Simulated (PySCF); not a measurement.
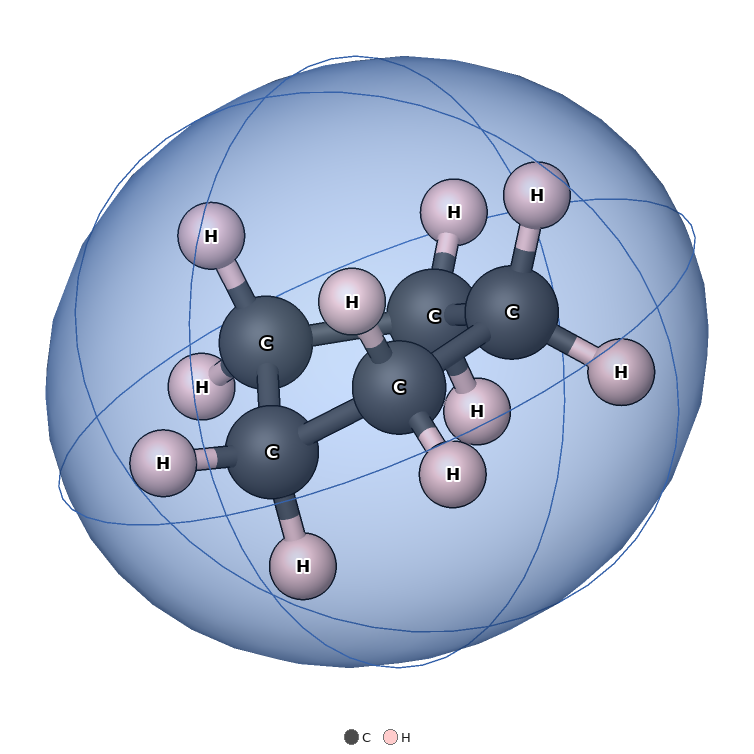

The ellipsoid shows the static dipole polarisability: its half-axes are proportional to the principal values. The geometry was computed by an optimisation with PBE0-D3(BJ)/def2-SVP. No frequency run is at hand to confirm it as a minimum. Computed with BHandHLYP/def2-SVPD (PySCF 2.14.0).

Give the principal values, the mean and the anisotropy.

Principal values 52.3, 59.7, 59.7 bohr³; mean 57.3 bohr³ (8.48 Å³); anisotropy 7.4 bohr³, so the longest axis is 1.14 times the shortest.

The TDDFT BHandHLYP/def2-SVPD run behind this (15 atoms in its input) needed 2.3 min of wall time on one thread of Arm Neoverse V1, with a peak memory of 0.68 GiB. The host was shared with other jobs, which can slow a run.
